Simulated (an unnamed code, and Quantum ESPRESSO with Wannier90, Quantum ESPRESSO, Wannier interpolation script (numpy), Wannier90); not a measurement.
## Do two codes agree on the Hall response of 1T MoClI monolayer?

The same cell of 1T MoClI monolayer goes through two programs. Which numbers are robust?

Calculated with the unnamed code, and Quantum ESPRESSO with Wannier90; PBE with U = 1 eV on Mo, plane waves, spinors with spin–orbit coupling; Wannier interpolation.

**1. Set-up**

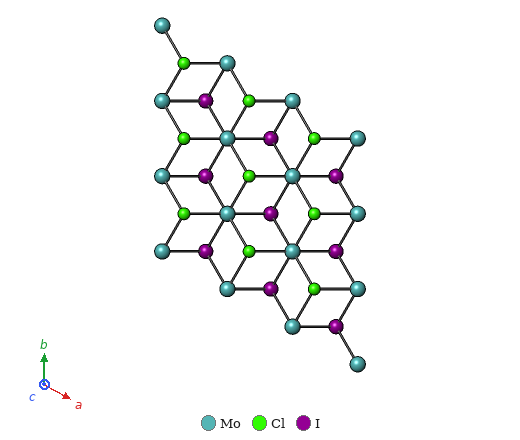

The cell as given, from above (molybdenum teal, chlorine green, iodine purple). 3×3×1 cells are drawn. Some periodic images of atoms are drawn too.

The cell holds 3 atoms: 1 Mo, 1 Cl and 1 I. Cell: a = 3.766 Å, b = 3.766 Å, c = 16.130 Å, α = 90.0°, β = 90.0°, γ = 120.0°. own sheet built from covalent radii, 13 A of vacuum; start for a relaxation. Vacuum lies along c.

 

**2. Coarse relaxation**

The built sheet is only a guess, so atoms and in-plane cell are relaxed first, cheaply: no spin–orbit coupling and a coarse mesh. The height of the cell is held.

Contents of input.yaml:

```yaml
crystal:
  lattice:
    - [3.76614, 0.0, 0.0]
    - [-1.88307, 3.261573, 0.0]
    - [0.0, 0.0, 16.13]
  atoms:
    - { symbol: Mo, position: [0.0, 0.0, 0.5128934], spin: 2.0 }
    - { symbol: Cl, position: [0.33333333, 0.66666667, 0.59047898] }
    - { symbol: I, position: [0.66666667, 0.33333333, 0.39662762] }
magnetization:
  spin_polarized: true
kpoints:
  mp_grid: { grid: [5, 5, 1] }
scf:
  occupations: { method: fermi_dirac, width: 0.05 }
  max_iter: 100
  lower_state_search: "off"
hamiltonian:
  xc: pbe
  hubbard: { sites: [{ species: Mo, l: d, u_eff: 1.0 }] }
  pseudopotentials: { kind: paw, paw: { folder: soft_1 } }
relax:
  adjacent_minimum: "off"
  f_tol: 0.05
  max_steps: 40
  cell: { fix: [c, alpha, beta] }
```

The run is started by

```console
$ dft run input.yaml --threads 4 --pin off --max-ram 10240MiB --backend cpu --events-out ev --progress --plain --runs-dir out
```

Numbers of over 12 decimals in the logs are rounded to 6 here.

The log of the run:

```text
Mo: projections on atomic orbitals take those of the free atom [Ar 3d10] 4s2 4p6 4d5 5s1, of charge +0.00 (hamiltonian.pseudopotentials.projection_atoms); the dataset's partial waves leave at most 6.0e-6 of an orbital's norm unspanned inside its sphere
[...]
cell:  # Å, volume = 200.6325 Å³
    - [3.789816, 1.7523939385529153e-18, 0]
    - [-1.894908, 3.282077, 0]
    - [0, 0, 16.13]
  atoms:
    - { symbol: Mo, position: [-1.6855130513494781e-18, 0, 0.507576] }
    - { symbol: Cl, position: [0.333333, 0.666667, 0.591405] }
    - { symbol: I, position: [0.666667, 0.333333, 0.401018] }
[key lines of the parts left out:]
SCF converged after 8 iterations
Magnetization: 2.0000 μB (20.0000 up, 18.0000 down)
Free energy (F): -13547.739316 eV
Fermi energy:    1.690032 eV
P = ⅓ Tr σ = 0.0044 GPa (0.044 kbar)
```

The job ended after 9.4 s (4 threads of Arm Neoverse V1, shared host; peak memory 0.52 GiB; 34 s of CPU time).

Relaxation path:

```csv
step,energy less that of the first step (eV),largest force component (eV/Å),pressure (GPa),volume (Å³)
1,0.0000,0.8032,-0.24,198.13
2,-0.0448,0.2463,0.49,197.52
3,-0.0376,0.3679,-0.51,201.07
4,-0.0535,0.0323,0.00,200.63
5*,-0.0536,0.0323,0.00,200.63
```

Relaxation steps marked * repeat the geometry before them on a plane-wave basis chosen anew for their cell, so energy and pressure can jump there. Relaxation step 3 was tried and not accepted.

Forces are held to the 6 operations that the run works with; a distortion that breaks them can't arise in this run.

```csv
cell as run,before,after,change
a (Å),3.766,3.790,+0.6 %
b (Å),3.766,3.790,+0.6 %
```

The atoms that moved most (Å, along periodic axes as changes of fractional coordinates times the final cell, across vacuum about the mean position):

```csv
atom,dx,dy,dz,length
Mo1,0.000,0.000,-0.086,0.086
I3,0.000,0.000,0.071,0.071
Cl2,0.000,0.000,0.015,0.015
```

The relaxed structure:

```xyz
3
Lattice="3.7898 0.0000 0.0000 -1.8949 3.2821 0.0000 0.0000 0.0000 16.1300" Properties=species:S:1:pos:R:3
Mo    0.0000    0.0000    8.1872
Cl    0.0000    2.1881    9.5394
I     1.8949    1.0940    6.4684
```

**3. Relaxation**

A finer mesh and a tighter force limit carry the relaxation on; a new start also renews the basis for the changed cell.

input.yaml, the sections that differ from step 2:

```yaml
crystal:
  lattice:
    - [3.7898162916, 0.0, 0.0]
    - [-1.8949081458, 3.2820771842, 0.0]
    - [0.0, 0.0, 16.13]
  atoms:
    - { symbol: Mo, position: [0.0, 0.0, 0.5075762949], spin: 2.0 }
    - { symbol: Cl, position: [0.3333333333, 0.6666666667, 0.5914053952] }
    - { symbol: I, position: [0.6666666667, 0.3333333333, 0.4010183099] }
kpoints:
  mp_grid: { grid: [7, 7, 1] }
relax:
  adjacent_minimum: "off"
  f_tol: 0.01
  max_steps: 60
  cell: { fix: [c, alpha, beta] }
# magnetization, scf, hamiltonian: as in step 2
```

The log of the run:

```text
[...]
Crystal: 3 atoms, lattice volume = 200.633 Å³
Basis set: ecut = 420 eV, 3941 PW (Γ), exchange–correlation on 54×54×216 points (8 copies of the dense FFT grid, shifted against one another)
Bands: 24, of which v1, the nominal top of the filled ones, is band 19 counted from 1 (18 counted from 0)
Symmetry: 6 space group operations
[...]
Occupation matrices written to <dir>
--- Relaxed structure (5 steps of the walk, 4 accepted, 1 SCFs on fresh bases) ---
[...]
cell:  # Å, volume = 203.4889 Å³
    - [3.816698, 0.0, 0]
    - [-1.908349, 3.305358, 0]
    - [0, 0, 16.13]
  atoms:
    - { symbol: Mo, position: [0, 0, 0.506897] }
    - { symbol: Cl, position: [0.333333, 0.666667, 0.590645] }
    - { symbol: I, position: [0.666667, 0.333333, 0.402457] }
[key lines of the parts left out:]
SCF converged after 9 iterations
Magnetization: 2.0000 μB (20.0000 up, 18.0000 down)
Free energy (F): -13547.753343 eV
Fermi energy:    1.598149 eV
P = ⅓ Tr σ = -0.0030 GPa (-0.030 kbar)
```

Elapsed: 17 s, on 4 threads; peak memory 0.53 GiB.

Relaxation path:

```csv
step,energy less that of the first step (eV),largest force component (eV/Å),pressure (GPa),volume (Å³)
1,0.0000,0.1101,0.05,200.63
2,-0.0018,0.0482,0.14,202.28
3,0.0006,0.1646,-0.20,203.98
4,-0.0023,0.0130,0.01,203.23
5,-0.0023,0.0048,0.00,203.49
6*,-0.0024,0.0049,0.00,203.49
```

Relaxation steps marked * repeat the geometry before them on a plane-wave basis chosen anew for their cell, so energy and pressure can jump there. Relaxation step 3 was tried and not accepted.

The run keeps the 6 symmetry operations that it works with, so distortions that break them were not tested.

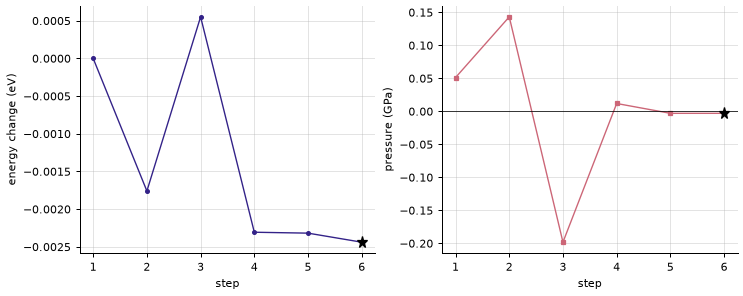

Energy and pressure along the relaxation. Stars mark steps on a basis chosen anew.

```csv
cell as run,before,after,change
a (Å),3.790,3.817,+0.7 %
b (Å),3.790,3.817,+0.7 %
```

The atoms that moved most (Å, along periodic axes as changes of fractional coordinates times the final cell, across vacuum about the mean position):

```csv
atom,dx,dy,dz,length
I3,0.000,0.000,0.023,0.023
Cl2,0.000,0.000,-0.012,0.012
Mo1,0.000,0.000,-0.011,0.011
```

The relaxed structure:

```xyz
3
Lattice="3.8167 0.0000 0.0000 -1.9083 3.3054 0.0000 0.0000 0.0000 16.1300" Properties=species:S:1:pos:R:3
Mo    0.0000    0.0000    8.1763
Cl    0.0000    2.2036    9.5271
I     1.9083    1.1018    6.4916
```

The relaxations use PAW potentials, the runs below norm-conserving ones.

**4. The state with spin–orbit coupling, the unnamed code**

Anomalous and spin Hall currents need spin–orbit coupling here, so the states are spinors from the start. The run fixes the density and the energy scale for the windows of the Wannier step. With the coupling on, the direction of the moments lowers the symmetry and decides which components may be finite. A path through the zone is solved too, as a test for the model.

Starting order: parallel moments, majority spin along (0.00, 0.00, 1.00).

Contents of input.yaml:

```yaml
crystal:
  lattice:
    - [3.8166984725, 0.0, 0.0]
    - [-1.9083492362, 3.3053578358, 0.0]
    - [0.0, 0.0, 16.13]
  atoms:
    - { symbol: Mo, position: [0.0, 0.0, 0.5068974287], spin: 2.0, spin_axis: [0.0, 0.0, 1.0] }
    - { symbol: Cl, position: [0.3333333333, 0.6666666667, 0.5906454763] }
    - { symbol: I, position: [0.6666666667, 0.3333333333, 0.4024570949] }
kpoints:
  mp_grid: { grid: [6, 6, 1] }
  band_path:
    path:
      - [0.0, 0.0, 0.0]
      - [0.5, 0.0, 0.0]
      - [0.3333333333, 0.3333333333, 0.0]
      - [0.0, 0.0, 0.0]
    npoints: 15
scf:
  occupations: { method: fermi_dirac, width: 0.05 }
  n_extra_bands: 10
  max_iter: 120
  lower_state_search: "off"
hamiltonian:
  xc: pbe
  pseudopotentials: { kind: nc_fr }
  hubbard: { sites: [{ species: Mo, l: d, u_eff: 1.0 }] }
magnetization:
  noncollinear: true
  spin_orbit: true
basis:
  ecutwfc: 870.0
output:
  write_bands: true
  eigenvalues: true
checkpoint:
  write: ck
```

The log of the run:

```text
Warning: basis.ecutwfc = 870 eV is below the records' recommended 1088.45545 eV, and the density's cutoff is lower with it unless basis.ecutrho_ratio is high enough to keep the records' density cutoff: compare with a run at a higher cutoff
[...]
Crystal: 3 atoms, lattice volume = 203.489 Å³
Basis set: ecut = 870 eV, 11819 PW (Γ)
[...]
k-point 0: bands = [... 24 lower, -0.8467, -0.8053, -0.4744, 0.7933, 0.8820, 1.4912, 2.3125, 2.5396, ... 6 higher]
  k-point 1: bands = [... 24 lower, -0.8644, -0.3745, -0.0843, 0.7908, 1.3288, 1.7747, 1.8852, 2.3499, ... 6 higher]
  k-point 2: bands = [... 24 lower, -1.1285, -0.0672, 0.1299, 0.5142, 1.9574, 2.1906, 2.2659, 2.4416, ... 6 higher]
  k-point 9: bands = [... 24 lower, -0.5383, -0.2159, 0.2628, 1.7554, 1.7647, 1.8468, 1.9780, 2.5823, ... 6 higher]
Occupation matrices written to <dir>
[key lines of the parts left out:]
SCF converged after 18 iterations
Magnetization: |M| = 1.9978 μB,  M = (-0.0000, -0.0000, +1.9978) μB
Free energy (F): -2709.923607 eV
Fermi energy:    1.230778 eV
```

Run time: 79 s. Hardware: 4 threads; peak memory 2.5 GiB; 5.2 min of CPU time.

Read from the output:

* Fermi energy: 1.231 eV
* magnetization: 1.998 μB

The run ends ferromagnetic, in the typed pattern.

The cutoff lies under the one recommended for these potentials, to save time; total energies need not be converged at it.

**5. Topological invariants**

The run restarts from the converged density, follows the filled states over planes of the zone, and reads parities where the symmetry of the state allows it.

Changes to input.yaml since step 4:

```diff
@@ -11,9 +11,2 @@
   mp_grid: { grid: [6, 6, 1] }
-  band_path:
-    path:
-      - [0.0, 0.0, 0.0]
-      - [0.5, 0.0, 0.0]
-      - [0.3333333333, 0.3333333333, 0.0]
-      - [0.0, 0.0, 0.0]
-    npoints: 15
 scf:
@@ -32,6 +25,5 @@
   ecutwfc: 870.0
+checkpoint:
+  read: ck
 output:
-  write_bands: true
-  eigenvalues: true
-checkpoint:
-  write: ck
+  topological_invariants: true
```

The log of the run:

```text
[...]
Crystal: 3 atoms, lattice volume = 203.489 Å³
Basis set: ecut = 870 eV, 11819 PW (Γ)
Bands: 38, of which v1, the nominal top of the filled ones, is band 28 counted from 1 (27 counted from 0)
Symmetry: 3 space group operations + 3 with time reversal
[...]
k-points: 10 of 36 (time reversal used)
[...]
the run has no time-reversal symmetry; each plane has a Chern number C
  bands 28 and 29 are separated throughout the plane, as estimated from the states at the SCF's k-points
  smallest direct gap kept (no minimum is searched for): 0.0093 eV, known to 2.6e-4 eV, at k = (-0.3333, -0.3333, 0.0000) in reciprocal vectors
  plane       C
  k3 = 0      1
[key lines of the parts left out:]
Converged-ψ floor refinement (derivative, response, wavefunction or occupation consumer): ⟨swp⟩=9.3  Hψ=1855  notcnv=0
SCF converged after 3 iterations
Magnetization: |M| = 1.9978 μB,  M = (+0.0000, +0.0000, +1.9978) μB
Free energy (F): -2709.923607 eV
Fermi energy:    1.230762 eV
```

Wall time 89 s (4 threads); peak memory 4.2 GiB.

Planes of the zone:

```csv
normal,place,result
b3,centre,Chern number 1
```

A finite Chern number means a quantised Hall conductance where the Fermi energy lies in the gap. But these bands overlap the next ones in energy by 0.87 eV, so the system conducts: the index belongs to the lowest 28 bands, and no quantised response follows.

**6. The Wannier set**

Hall sums need up to millions of k-points, far too many to solve directly. Wannier functions carry the Hamiltonian from a coarse mesh to any point. States in the frozen window are kept exactly on the mesh, and the wide outer window gives the s and p orbitals states to project on.

Trial orbitals: Mo 5s, Mo 4d, Cl 3s, Cl 3p, I 5s and I 5p (28 spinor functions). The windows are counted from the Fermi energy of the run before: outer to 10.0 eV above it, frozen to 1.9 eV.

input.yaml, the sections that differ from step 5:

```yaml
checkpoint:
  read: ck
  post_process_only: true
output:
  wannier:
    kmesh: [4, 4, 1]
    projections:
      - { species: Mo, l: s, shell: 5 }
      - { species: Mo, l: d, shell: 4 }
      - { species: Cl, l: s, shell: 3 }
      - { species: Cl, l: p, shell: 3 }
      - { species: I, l: s, shell: 5 }
      - { species: I, l: p, shell: 5 }
    seedname: w
    disentanglement:
      window: [-16.18, 11.23]
      frozen_window: [-16.18, 3.17]
      conv_tol: 1.0e-07
      mix: 1.0
    minimise: true
    stability_check: false
    conv_tol: 1.0e-05
    max_iter: 1500
    write_tb: true
    ahc: { kmesh: [16, 16, 1], sigma_tolerance_s_per_cm: 10.0 }
# crystal, kpoints, scf, hamiltonian, magnetization, basis: as in step 5
```

The log of the run:

```text
[...]
davidson cushion auto → off  (block headroom 10 ≥ Hubbard manifold empty extent 5; pin scf.eigensolver.cushion to override)
Crystal: 3 atoms, lattice volume = 203.489 Å³
Basis set: ecut = 870 eV, 11819 PW (Γ)
Bands: 38, of which v1, the nominal top of the filled ones, is band 28 counted from 1 (27 counted from 0)
Symmetry: 3 space group operations + 3 with time reversal
[...]
WARN: <dir> 176 periodic images of 170 elements of H(R) lie 4.88e-4 to 1.95e-3 Å beyond their element's nearest image, near the 9.77e-4 Å window within which an element is shared among its images; whether they share it moves the interpolated H(k) by 5.6e-2 eV (Frobenius norm, root mean square over the Brillouin zone); at the model's own mesh points H(k) does not change
[key lines of the parts left out:]
Magnetization: |M| = 1.9978 μB,  M = (+0.0000, -0.0000, +1.9978) μB
Free energy (F): -2709.923607 eV
Fermi energy:    1.230778 eV
```

The job ended after 2 min (4 threads; peak memory 2.4 GiB).

Numbers from this step:

```
gauge-invariant spread      : 34.74 Å²
total spread                : 40.57 Å²
line searches of the spread : 1199
subspace iterations         : 80
```

The run warns that some states missed the solver's threshold; the test on the path below shows whether that reached the model.

[end of part 1 of 3]

[Logs and program files are shortened in this print: banners, set-up blocks, solver, clock and traceback lines can be left out without a mark of their own.]

[Logs are printed without paths, hosts, clocks, repeated set-up lines and the standing remarks that a program may print on its own settings, such as how far it seeks lower states.]

[Hosts, paths, dates, database ids (printed as entryN), source tags and the programs' standing remarks are cut or masked in the printed files.]

[Where a cell is said to come from a database of computed structures, the database is the Materials Project.]

[Lattice constants of own cells that a recipe calls measured were typed without a cited source.]

[This study's Quantum ESPRESSO runs used version 7.5.]
